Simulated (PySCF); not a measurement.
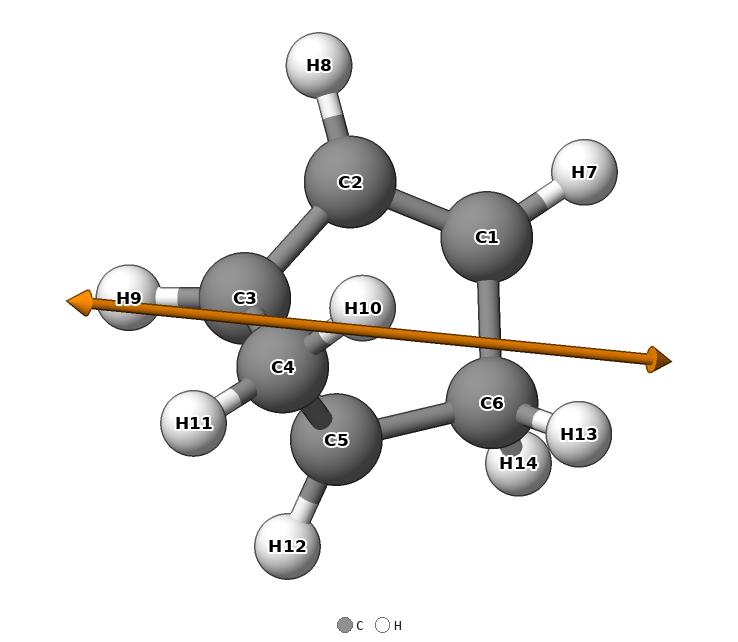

The double arrow shows the direction of the transition dipole to excited singlet state 1 (its length means nothing). The computed structure is the end point of a PBE0-D3(BJ)/def2-SVP optimisation. No frequency run is at hand to confirm it as a minimum. Level of theory: TDDFT ωB97X-D/def2-SVPD, vertical, gas phase, core orbitals frozen in the response (PySCF 2.14.0).

**Where does the transition lie, and how strong is it?**

6.38 eV (194 nm), oscillator strength 0.15, mainly HOMO → LUMO (weight 0.94); transition dipole 2.45 D.

Time and hardware: the TDDFT wB97X-D/def2-SVPD run behind this (14 atoms in its input) took 45 s of wall time on one thread (processor not recorded).
